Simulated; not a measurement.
# Structure: Tetragonal SnO monolayer

Tetragonal SnO monolayer; a = 3.822 Å in the plane. The picture shows the structure after relaxing cell and atoms with PBE with D3(BJ) dispersion.

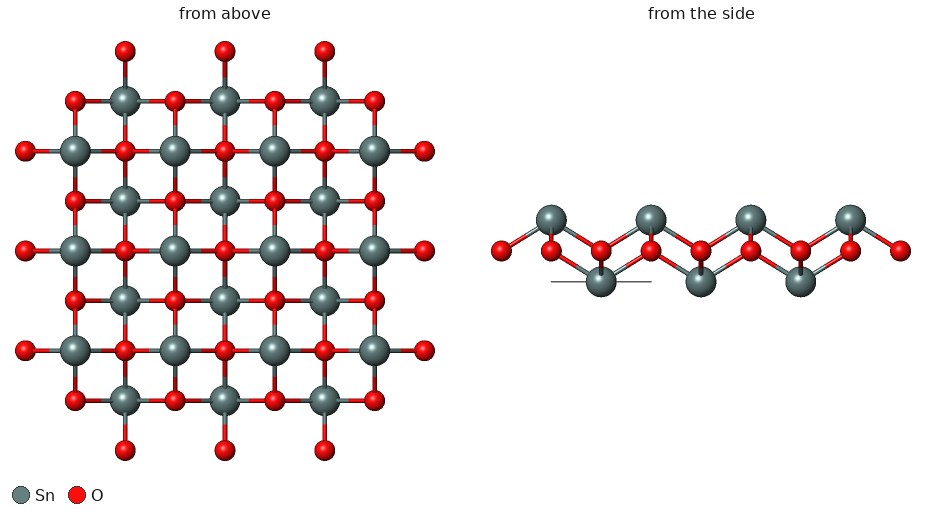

From bottom to top the planes hold Sn, O, Sn, and the layer measures 2.36 Å from the lowest to the highest nuclei. Each Sn has four O neighbours, 2.25 Å away.

Measured cost: 49 s on 2 threads of Intel Xeon Platinum 8375C at 2.90GHz (Ice Lake), shared host (cell relaxation, PBE-D3(BJ), SnO, 4 atoms, k-mesh 8×8×1, cutoff 420 eV).
